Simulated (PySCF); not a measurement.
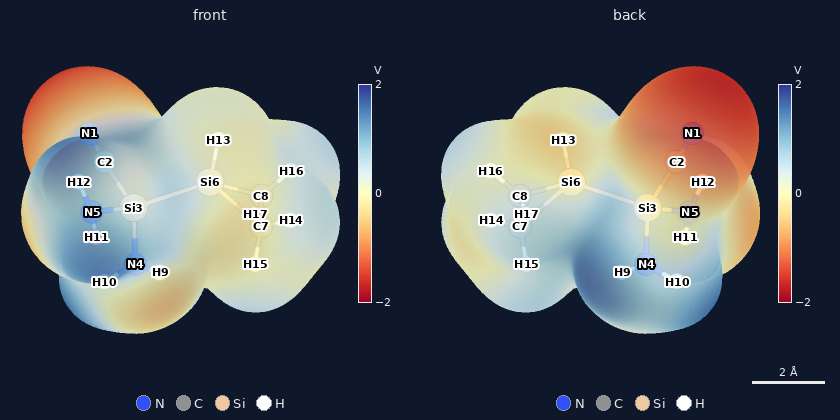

Figure. C3H9N3Si2 (SMILES N#C[Si](N)(N)[SiH]1CC1). The electrostatic potential painted on the density surface at 0.001 e/bohr³, seen from the front and from behind; red is negative and blue positive.

Geometry: GFN2-xTB.

Theory: PBE0/def2-SVPD, SCF density, gas phase in PySCF.

```xyz
17

N    -1.6610    0.6332   -3.3110
C    -1.5012    0.5521   -2.1792
Si   -1.1480    0.3844   -0.3370
N    -1.7093   -1.0918    0.3451
N    -2.2138    1.5733    0.3140
Si    1.1176    0.5791   -0.0211
C     2.0146   -0.4937    1.2534
C     2.2629   -0.9143   -0.1947
H    -1.1905   -1.9409    0.1990
H    -2.6988   -1.2813    0.3625
H    -2.3248    1.6336    1.3126
H    -2.2354    2.4925   -0.0943
H     1.8053    1.8506   -0.2643
H     2.8737   -0.1072    1.7823
H     1.4616   -1.1963    1.8611
H     3.2728   -0.7829   -0.5544
H     1.8676   -1.8784   -0.4840
```

Question: Where is the surface potential most negative and most positive?

Answer: The most negative region (about −1.7 V) lies over N1, the most positive (about +1.6 V) over H9. N1 is a likely acceptor of a hydrogen bond.

The TDDFT PBE0/def2-SVPD run behind this (17 atoms in its input) took 2.4 min of wall time on one thread of Intel Xeon at 2.5 GHz, with a peak memory of 0.98 GiB. The host was shared, so the time is rough.
